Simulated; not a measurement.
# Lattice dynamics of ZrSi (model cell, started as rocksalt type), part 2 of 2

Aim: the vibrations of ZrSi (model cell, started as rocksalt type), their spectra, and whether the structure is stable.

DFT PBEsol, scalar-relativistic, plane waves, PAW; PAW set soft_1.

So far. Step 3 (Relaxing to small forces for the phonons): The forces vanish by symmetry and the pressure is 0.005 GPa, within the tolerances set. The cell now holds 19.05 Å³/atom. Step 4 (Zone-centre response): Before it was imposed, the acoustic sum rule was missed by 1.3e-5 eV/Å². Small misses are needed for a sound result but don't prove that mesh and cutoff are converged. The lowest optical mode is real, 362 cm⁻¹. The relaxed cell has a = 5.342 Å (conventional setting).

The structure was built from a prototype and need not be the compound's stable phase.

### 5. The dispersion

Stability and thermal properties need the whole zone. Linear response on a 4×4×4 q mesh gives force constants as far as a supercell of that size would.

input.yaml reads:

```yaml
crystal:
  lattice:
    - [0.0, 2.6708369665, 2.6708369665]
    - [2.6708369665, 0.0, 2.6708369665]
    - [2.6708369665, 2.6708369665, 0.0]
  atoms:
    - { symbol: Zr, position: [0.0, 0.0, 0.0] }
    - { symbol: Si, position: [0.5, 0.5, 0.5] }
kpoints:
  mp_grid: { grid: [16, 16, 16] }
hamiltonian:
  xc: pbesol
  pseudopotentials: { kind: paw, paw: { folder: soft_1 }, xc_functional: pbe }
scf:
  occupations: { method: methfessel_paxton, width: 0.2 }
output:
  eigenvalues: true
phonons:
  method: dfpt
  qmesh: [4, 4, 4]
  temperatures: { t_max: 1000, t_step: 50 }
  qpath:
    path:
      - [[0.0, 0.0, 0.0], [0.5, 0.0, 0.5], [0.625, 0.25, 0.625]]
      - [[0.375, 0.375, 0.75], [0.0, 0.0, 0.0], [0.5, 0.5, 0.5], [0.5, 0.25, 0.75], [0.5, 0.0, 0.5]]
    npoints: 10
```

Started as:

```bash
$ dft run input.yaml --threads 4 --pin off --max-ram 10240MiB --backend cpu --events-out ev --progress --plain --runs-dir out
```

Numbers of over 12 decimals in the logs are rounded to 6 here.

Output:

```text
[...]
Crystal: 2 atoms, lattice volume = 38.104 Å³
Basis set: ecut = 420 eV, 725 PW (Γ), exchange–correlation on 54×54×54 points (8 copies of the dense FFT grid, shifted against one another)
Bands: 12, of which v1, the nominal top of the filled ones, is band 8 counted from 1 (7 counted from 0)
Symmetry: 48 space group operations
k-points: 145 of 4096
[...]
SCF iter   1: F=—  HF=-4751.730284 eV  |F-HF|=—  |Δ(HF+E_count)|=         —  Δρ=2.91e-2  dr2=3.31e-1  ethr=3.10e-3  ⟨swp⟩=5.1  Hψ=10306  notcnv=0
[...]
SCF iter   9: F=-4751.646445 eV  HF=-4751.646445 eV  |F-HF|=9.09e-13  |Δ(HF+E_count)|=  8.19e-12  S|Δr|=    0.00e0  Δρ=3.32e-8  dr2=4.08e-13  ethr=1.00e-12  ⟨swp⟩=5.0  Hψ=6308  notcnv=0
SCF 1 converged in 9 iterations: F = -4751.646445 eV  dr2 = 4.08e-13
[...]
SCF iter   1: F=—  HF=-4751.646445 eV  |F-HF|=—  |Δ(HF+E_count)|=         —  Δρ=1.17e-7  dr2=2.29e-12  ethr=1.14e-8  ⟨swp⟩=3.4  Hψ=16178  notcnv=0
eigensolver tolerance schedule: the retry pair's looser diagonalisation over-reported the residual by 795929.42 of it (diagonalisation noise at an unbounded share of the residual, at the tolerance the schedule requests for it); recorded, not acted on — ethr = c·dr2/N_el stays at c = 1.0e-1
[...]
SCF iter   2: F=-4751.646445 eV  HF=-4751.646445 eV  |F-HF|=9.09e-13  |Δ(HF+E_count)|=   3.83e-8  S|Δr|=    0.00e0  Δρ=3.91e-8  dr2=1.70e-13  ethr=1.00e-12  ⟨swp⟩=5.5  Hψ=6901  notcnv=0
SCF 2 converged in 2 iterations: F = -4751.646445 eV  dr2 = 1.70e-13
phonons: the bands overlap, so this run is a metal and interpolates without the dipole-dipole term. If the crystal is really an insulator or semiconductor, its LO-TO splitting is missing
NSCF: frozen V_eff on 145 k-points
WARN: eigensolver did not converge in 12 slots of this pass, the one above among them; of largest residual over every band (k=86): 1 band(s) unlocked (lowest unlocked band 11, counted from 0; max residual 5.23e-4 eV among the unlocked bands, 5.23e-4 eV over every band); of lowest unlocked band (k=14): band 11
[...]
DFPT response loops at q = (0, 0, 0) (fractional): preconditioner auto → Kerker (q_TF=auto, 2.361 Å⁻¹) (partly filled bands, converged f_vac=0.000); β = 1.00, the filter's whole step (`scf.mixing.beta` (0.50) is not read by the response loops under this deck's `scf.mixing.preconditioner`; to damp them name `kerker` or `kerker_dos`, under which they read `scf.mixing.beta`, and type it under 1.00, their step now; both keys bind the ground state too); Broyden in place of MSR1
[...]
SCF converged after 9 iterations
[...]
Free energy (F): -4751.646445 eV
[...]
Internal energy: -4751.647012 eV  (E = F + TS)
E sigma→0 (E₀):  -4751.646587 eV
Entropy (-TS):   0.000568 eV (0.284 meV/atom)
Fermi energy:    11.893997 eV
[...]
--- Band table (eV; the first three rows and the last of 145) ---
  k-point 0: bands = [... 4 lower, 2.2280, 11.8996, 11.8996, 11.8996, 12.5777, 12.5777, 14.3340, 14.3340]
  k-point 1: bands = [... 4 lower, 2.2986, 11.7046, 11.8871, 11.8871, 12.3621, 12.3621, 14.3038, 14.7139]
  k-point 2: bands = [... 4 lower, 2.5073, 11.1828, 11.5667, 11.5667, 12.3271, 12.3271, 14.2419, 15.5191]
  k-point 144: bands = [... 4 lower, 4.7899, 9.2943, 9.2943, 9.6779, 14.4263, 14.4263, 14.8882, 15.3944]
--- Phonons (Γ-DFPT): 2 representative perturbations + reference (Σ response iterations 6) ---
  ASR residual: 1.258e-5 → 0.000e0 eV/Å²; symmetrization residual: 3.278e-7 eV/Å²
  ASR residual per site (eV/Å²): 3.82e-6 1.26e-5
  Γ frequencies (cm⁻¹): 0.00 0.00 0.00 361.97 361.97 361.97
--- Phonons (arbitrary-q DFPT): 8 irreducible q on the 4×4×4 mesh ---
  q = [0.0000, 0.0000, 0.0000] (star 1, of the zone-centre solve; hermiticity 6.34e-8, symmetrization 1.28e-13): 0.00 0.00 0.00 361.97 361.97 361.97
  q = [0.0000, 0.0000, 0.2500] (star 8, 2 solved perturbations on 2176 of 4096 k-point pairs; hermiticity 1.42e-7, symmetrization 8.07e-14): 114.25 114.25 144.40 343.79 343.79 359.88
[...]
q = [0.0000, 0.2500, 0.2500] (star 6, 4 solved perturbations in 3616 linear systems a pass and spin channel, the states on 1160 of 4096 k-point pairs; hermiticity 7.73e-8, symmetrization 4.42e-14): 75.29 75.29 186.33 325.08 352.88 352.88
[...]
sum rule: each row above includes the acoustic sum rule's correction from the zone centre's row sums; it moved no ω² by more than (0.35 cm⁻¹)²
  mesh force constants: q→R imaginary residual 4.89e-18; ASR residual 1.258e-5 → 0.000e0 eV/Å²; symmetrization residual 1.776e-15 eV/Å²
  interpolated dispersion: 62 rows × 6 modes
  density of states and harmonic sums: on the 20×20×20 q-mesh, interpolated from the force constants of a 4×4×4 supercell (no non-analytic term)
  largest difference from the sums on the solved wave vectors: F 1.16e-2 eV, S 1.56e-5 and C_V 4.01e-6 eV/K
  zero-point energy: 0.091392 eV/cell   skipped modes (ω ≤ 0): 3   left out of the sums: 6.25e-5 of the cell's modes: C_V's classical limit lies that fraction below 3 k_B per atom; for a crystal, a wire or a layer, F and S can be off by more, and a phonons.interpolated_qmesh denser along its periods is the remedy for the sampling
```

Run time: 5 min. Hardware: 4 threads of Arm Neoverse V2, shared host; peak memory 3.8 GiB.

Numbers from this step:

```yaml
lowest_frequency_on_the_path: 0 cm⁻¹
highest_frequency_on_the_path_or_at_a_solved_wavevector: 362 cm⁻¹
mean_frequency: 245.7 cm⁻¹
debye_temperature_second_moment: 493 K
logarithmic_mean_frequency: 221.2 cm⁻¹
lowest_mode_on_the_q_mesh_acoustic_modes_at_gamma_apart: 75.29 cm⁻¹
zero_point_energy_per_atom: 45.7 meV
heat_capacity_at_300_k: 21.93 J/(mol atoms K)
vibrational_entropy_at_300_k: 25.07 J/(mol atoms K)
edges_of_the_widest_gap_between_branches_on_path_and_mesh: 224.9, 319.6 cm⁻¹
```

Frequencies (cm⁻¹) solved at each irreducible wavevector; negative means imaginary. Frequencies by wavevector, by row:

| q in reciprocal lattice units | star | mode 1 | mode 2 | mode 3 | mode 4 | mode 5 | mode 6 |
| --- | --- | --- | --- | --- | --- | --- | --- |
| 0 0 0 | 1 | 0 | 0 | 0 | 362 | 362 | 362 |
| 0 0 0.25 | 8 | 114.2 | 114.2 | 144.4 | 343.8 | 343.8 | 359.9 |
| 0 0 -0.5 | 4 | 179.1 | 179.1 | 224.9 | 320 | 320 | 350.5 |
| 0 0.25 0.25 | 6 | 75.3 | 75.3 | 186.3 | 325.1 | 352.9 | 352.9 |
| 0 0.25 -0.5 | 24 | 152.5 | 156.1 | 176.8 | 333 | 335.4 | 354.3 |
| 0 0.25 -0.25 | 12 | 98.2 | 179 | 207.2 | 322.6 | 344.3 | 354.7 |
| 0 -0.5 -0.5 | 3 | 115.1 | 115.1 | 124.2 | 334.1 | 345.7 | 345.7 |
| 0.25 -0.5 -0.25 | 6 | 123.8 | 123.8 | 199.6 | 337.2 | 348.9 | 348.9 |

Interpolated from a 4×4×4 q mesh. Phonon branches along the path, in cm⁻¹:

| point | branch 1 | branch 2 | branch 3 | branch 4 | branch 5 | branch 6 |
| --- | --- | --- | --- | --- | --- | --- |
| Γ | 0 | 0 | 0 | 362 | 362 | 362 |
| X | 115 | 115 | 124 | 334 | 346 | 346 |
| U | 127 | 160 | 167 | 331 | 347 | 353 |
| jump to K | 127 | 160 | 167 | 331 | 347 | 353 |
| Γ | 0 | 0 | 0 | 362 | 362 | 362 |
| L | 179 | 179 | 225 | 320 | 320 | 350 |
| W | 124 | 124 | 200 | 337 | 349 | 349 |
| X | 115 | 115 | 124 | 334 | 346 | 346 |

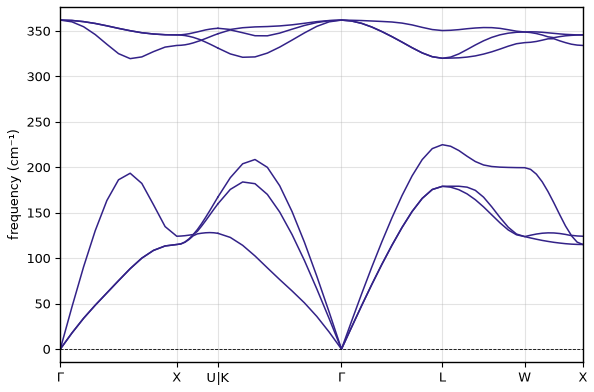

Phonon branches along the path.

The phonon density of states has structure finer than the step of the table below, so its rows give means over 20 cm⁻¹, whole bins alone (the curve runs from 2.5 to 362 cm⁻¹). Peaks (cm⁻¹: height): 177.5: 0.0340, 327.5: 0.0737, 352.5: 0.145.

Tetrahedra on a 20×20×20 mesh, mean over bins of 5 cm-1. Interpolated from a 4×4×4 q mesh. The phonon density of states by wavenumber; means over each step:

| wavenumber (cm⁻¹) | phonon density of states (1/cm⁻¹/cell) |
| --- | --- |
| 20 | 2.6e-4 |
| 40 | 0.00127 |
| 60 | 0.00336 |
| 80 | 0.00656 |
| 100 | 0.0117 |
| 120 | 0.0248 |
| 140 | 0.0250 |
| 160 | 0.0247 |
| 180 | 0.0260 |
| 200 | 0.0232 |
| 220 | 0.00313 |
| 240 | 0 |
| 260 | 0 |
| 280 | 0 |
| 300 | 0 |
| 320 | 0.0306 |
| 340 | 0.0722 |

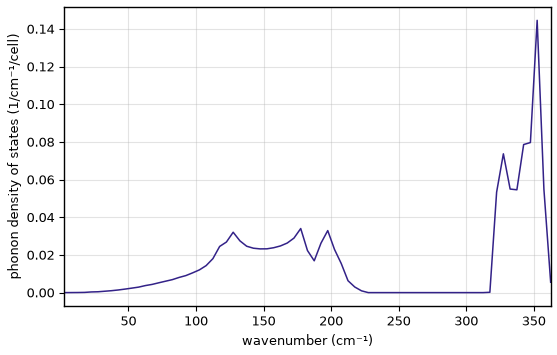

Phonon density of states, plotted against wavenumber.

The partial phonon density of states has structure finer than the step of the table below, so its rows give means over 25 cm⁻¹, whole bins alone (the curve runs from -10 to 383 cm⁻¹). Peaks (cm⁻¹: height): Si 326.0: 0.0643, 353.2: 0.103; Zr 125.9: 0.0247, 177.8: 0.0318, 197.5: 0.0301, 353.2: 0.0179.

Phonopy on the run's constants, 19x19x19 mesh, Gaussian sigma 2.8 cm-1. Interpolated from a 4×4×4 q mesh. Partial phonon density of states against wavenumber; means over each step; values in 1/cm⁻¹/cell:

| wavenumber (cm⁻¹) | Si | Zr |
| --- | --- | --- |
| 25 | 1.2e-4 | 3.9e-4 |
| 50 | 4.9e-4 | 0.00172 |
| 75 | 0.00120 | 0.00453 |
| 100 | 0.00234 | 0.00967 |
| 125 | 0.00461 | 0.0215 |
| 150 | 0.00308 | 0.0202 |
| 175 | 0.00170 | 0.0251 |
| 200 | 7.1e-4 | 0.0210 |
| 225 | 4.4e-5 | 0.00159 |
| 250 | 0 | 0 |
| 275 | 0 | 0 |
| 300 | 1.5e-5 | 2.6e-7 |
| 325 | 0.0393 | 0.00275 |
| 350 | 0.0655 | 0.0114 |

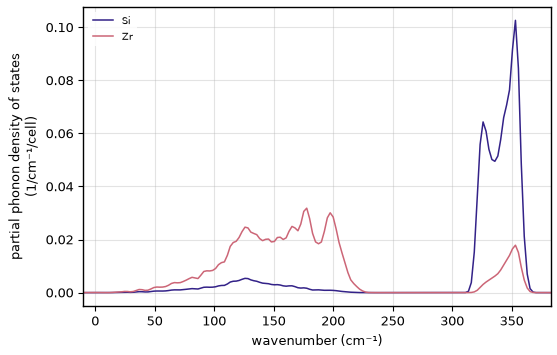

Partial phonon density of states against wavenumber.

Second derivatives of the energy by pair, one row for each kind of neighbour of each atom listed. Each entry sums the pair over the periodic images of the supercell that the q mesh stands for, and in a polar crystal it holds the long-range dipole part too. Force constants by pair, by row:

| atom | neighbour | distance (Å) | third of the trace (eV/Å²) | along the pair's line (eV/Å²) |
| --- | --- | --- | --- | --- |
| Zr1 | itself | 0 | 12.07 | – |
| Zr1 | Si | 2.671 | -1.714 | -4.204 |
| Zr1 | Zr | 3.777 | -0.1339 | -0.5963 |
| Zr1 | Si | 4.626 | -0.0628 | -0.2352 |
| Zr1 | Zr | 5.342 | -0.1365 | -0.4471 |
| Zr1 | Si | 5.972 | 0.0289 | 0.0901 |
| Zr1 | Zr | 6.542 | 0.0223 | 0.071 |
| Si2 | itself | 0 | 10.85 | – |
| Si2 | Zr | 2.671 | -1.714 | -4.204 |
| Si2 | Si | 3.777 | -0.0196 | -0.1852 |
| Si2 | Zr | 4.626 | -0.0628 | -0.2352 |
| Si2 | Si | 5.342 | -0.1055 | -0.2398 |
| Si2 | Zr | 5.972 | 0.0289 | 0.0901 |
| Si2 | Si | 6.542 | 0.0225 | 0.0256 |

Harmonic thermodynamic functions per atom, from the density of states. Interpolated from a 4×4×4 q mesh. Thermodynamic functions, by row:

| T (K) | F_vib (meV/atom) | S (J/mol-atom/K) | C_V (J/mol-atom/K) |
| --- | --- | --- | --- |
| 0 | 45.7 | 0 | 0 |
| 50 | 45.51 | 1.438 | 3.714 |
| 100 | 43.58 | 6.253 | 10.8 |
| 200 | 31.55 | 16.72 | 18.98 |
| 300 | 9.71 | 25.07 | 21.93 |
| 400 | -19.77 | 31.57 | 23.16 |
| 500 | -55.29 | 36.81 | 23.78 |
| 600 | -95.77 | 41.18 | 24.12 |
| 700 | -140.4 | 44.91 | 24.34 |
| 800 | -188.7 | 48.17 | 24.48 |
| 900 | -240.2 | 51.06 | 24.57 |
| 1000 | -294.4 | 53.65 | 24.64 |

Harmonic mean-square displacement, third of the trace. Interpolated from a 4×4×4 q mesh. Mean square displacements, by row:

| T (K) | Zr1 U_eq (Å²) | Si2 U_eq (Å²) |
| --- | --- | --- |
| 0 | 0.00124 | 0.00217 |
| 100 | 0.00184 | 0.00264 |
| 300 | 0.00446 | 0.00507 |
| 600 | 0.00869 | 0.00946 |

Symmetry leaves 8 wavevectors to solve. The lowest mode among them, the acoustic zeros apart, lies at q = (0, 0.25, 0.25) and is real, 75.3 cm⁻¹.

### 6. Isotope substitution, element Si, natural mass 28.085 amu

An isotope changes the mass and not the force constants, so no new electronic calculation is needed; the shifts show which modes move this element.

The same force constants with the mass of Si changed from 28.085 to 29.974 u (phonopy, no LO-TO term). Both lists are sorted by frequency; levels can cross, so a row need not hold one and the same mode. Modes under 3 cm⁻¹ are left out. Isotope shifts, by row:

| q | rank | natural mass (cm⁻¹) | changed mass (cm⁻¹) |
| --- | --- | --- | --- |
| 0 0 0 | 4 | 362 | 353.1 |
| 0 0 0 | 5 | 362 | 353.1 |
| 0 0 0 | 6 | 362 | 353.1 |
| 0 0 0.25 | 1 | 114.2 | 113.6 |
| 0 0 0.25 | 2 | 114.2 | 113.6 |
| 0 0 0.25 | 3 | 144.4 | 143.6 |
| 0 0 0.25 | 4 | 343.8 | 334.7 |
| 0 0 0.25 | 5 | 343.8 | 334.7 |
| 0 0 0.25 | 6 | 359.9 | 350.3 |
| 0 0 -0.5 | 1 | 179.1 | 179.1 |
| 0 0 -0.5 | 2 | 179.1 | 179.1 |
| 0 0 -0.5 | 3 | 224.9 | 224.9 |
| 0 0 -0.5 | 4 | 320 | 309.8 |
| 0 0 -0.5 | 5 | 320 | 309.8 |
| 0 0 -0.5 | 6 | 350.5 | 339.3 |
| 0 0.25 0.25 | 1 | 75.29 | 74.76 |
| 0 0.25 0.25 | 2 | 75.29 | 74.76 |
| 0 0.25 0.25 | 3 | 186.3 | 186.2 |
| 0 0.25 0.25 | 4 | 325.1 | 315 |
| 0 0.25 0.25 | 5 | 352.9 | 344 |
| 0 0.25 0.25 | 6 | 352.9 | 344 |

A mode of this element alone would shift by -3.20 %. The highest zone-centre frequency without the field goes from 362.0 to 353.1 cm⁻¹ (-2.4 %). The product of the frequency ratios over all optical modes at Γ is 0.929; the product rule, (m/m′)^(3k/2) (M′/M)^(3/2) with k = 1 such atoms and M the mass of the cell, gives 0.929.

### 7. Another isotope, element Zr, natural mass 91.222 amu

The same for Zr, from 91.22 to 95.91 u.

The same force constants with the mass of Zr changed from 91.222 to 95.908 u (phonopy, no LO-TO term). Both lists are sorted by frequency; levels can cross, so a row need not hold one and the same mode. Modes under 3 cm⁻¹ are left out. Isotope shifts, by row:

| q | rank | natural mass (cm⁻¹) | changed mass (cm⁻¹) |
| --- | --- | --- | --- |
| 0 0 0 | 4 | 362 | 359.9 |
| 0 0 0 | 5 | 362 | 359.9 |
| 0 0 0 | 6 | 362 | 359.9 |
| 0 0 0.25 | 1 | 114.2 | 111.9 |
| 0 0 0.25 | 2 | 114.2 | 111.9 |
| 0 0 0.25 | 3 | 144.4 | 141.4 |
| 0 0 0.25 | 4 | 343.8 | 342.3 |
| 0 0 0.25 | 5 | 343.8 | 342.3 |
| 0 0 0.25 | 6 | 359.9 | 358.5 |
| 0 0 -0.5 | 1 | 179.1 | 174.7 |
| 0 0 -0.5 | 2 | 179.1 | 174.7 |
| 0 0 -0.5 | 3 | 224.9 | 219.3 |
| 0 0 -0.5 | 4 | 320 | 320 |
| 0 0 -0.5 | 5 | 320 | 320 |
| 0 0 -0.5 | 6 | 350.5 | 350.5 |
| 0 0.25 0.25 | 1 | 75.29 | 73.8 |
| 0 0.25 0.25 | 2 | 75.29 | 73.8 |
| 0 0.25 0.25 | 3 | 186.3 | 181.8 |
| 0 0.25 0.25 | 4 | 325.1 | 324.9 |
| 0 0.25 0.25 | 5 | 352.9 | 351.1 |
| 0 0.25 0.25 | 6 | 352.9 | 351.1 |

A mode of this element alone would shift by -2.47 %. The highest zone-centre frequency without the field goes from 362.0 to 359.9 cm⁻¹ (-0.6 %). The product of the frequency ratios over all optical modes at Γ is 0.983; the product rule, (m/m′)^(3k/2) (M′/M)^(3/2) with k = 1 such atoms and M the mass of the cell, gives 0.983.

### 8. Outcome

```yaml
space_group_after_relaxation_within_0p01_a: Fm-3m
volume_per_atom: 19.1 Å³
electronic_character: no gap on this mesh
highest_optical_mode_at_the_zone_centre_no_lo_to_term: 362 cm⁻¹
lowest_optical_zone_centre_mode: 362 cm⁻¹
lowest_mode_on_the_q_mesh_acoustic_modes_at_gamma_apart: 75.3 cm⁻¹
highest_frequency_on_the_path_or_at_a_solved_wavevector: 362 cm⁻¹
zero_point_energy_per_atom: 45.7 meV
heat_capacity_at_300_k: 21.9 J/(mol atoms K)
vibrational_entropy_at_300_k: 25.1 J/(mol atoms K)
debye_temperature_second_moment: 493 K
imaginary_modes_on_the_4x4x4_q_mesh: none
```

The structure is a minimum as far as tested: no mode is imaginary at the 8 irreducible wavevectors of the 4×4×4 mesh, and the softest away from the acoustic zeros lies at 75 cm⁻¹. The optical modes at Γ form one degenerate level at 362 cm⁻¹. The highest mode in this list at Γ, 362.0 cm⁻¹, is mostly motion of Si (76 % of the kinetic energy). On the path and the mesh, the widest gap between branches runs from 225 to 320 cm⁻¹. With no gap, or one that is small against the smearing, the frequencies hang on the k mesh and the smearing, most of all near Kohn anomalies. The PAW files were made for PBE and serve the other functionals too. A phonon run warned that its eigensolver left some bands unconverged in a pass. The starting cell was built on a prototype and not taken from a measurement, so the phase need not exist. These are harmonic frequencies at zero temperature: anharmonic shifts, linewidths and thermal expansion are left out.

[Logs are printed without paths, hosts, clocks, repeated set-up lines and the standing remarks that a program may print on its own settings, such as how far it seeks lower states.]

[Hosts, paths, dates, database ids (printed as entryN), source tags and the programs' standing remarks are cut or masked in the printed files.]
